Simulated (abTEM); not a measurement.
# Rocking curve of the 1 −1 0 reflection of RbMnF₃

RbMnF₃ in the cubic space group Pm3̄m, with a = 4.287 Å. A beam of 200 keV electrons is tilted in steps through the Bragg condition of 1 −1 0 (1.0 on the axis, a tilt of 4.14 mrad), in a multislice simulation (abTEM) with the atoms at rest. It is also turned 46 mrad off the zone axis [110], so that at the Bragg condition 86 % or more of the intensity stays in the row of reflections through the direct beam and 1 −1 0.

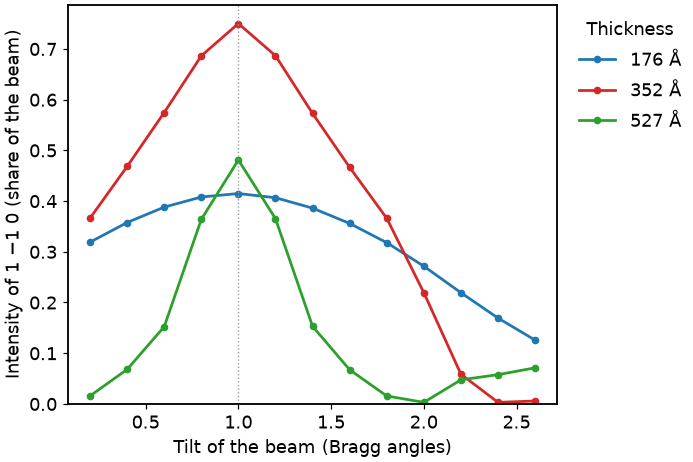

Behind 176 Å the curve is a single broad hump of 41 %. Behind 527 Å the highest value shown is 48 %, at the Bragg condition. The potential includes the change by bonding. With free atoms alone the curve for 527 Å would differ by up to 7 % of its highest value; such differences let electron diffraction measure bonding.

Cost of the run (abTEM, rocking curves, RbMnF3): 18 s of wall time on 1 thread of Intel Xeon at 2.60GHz (Ice Lake), shared host.
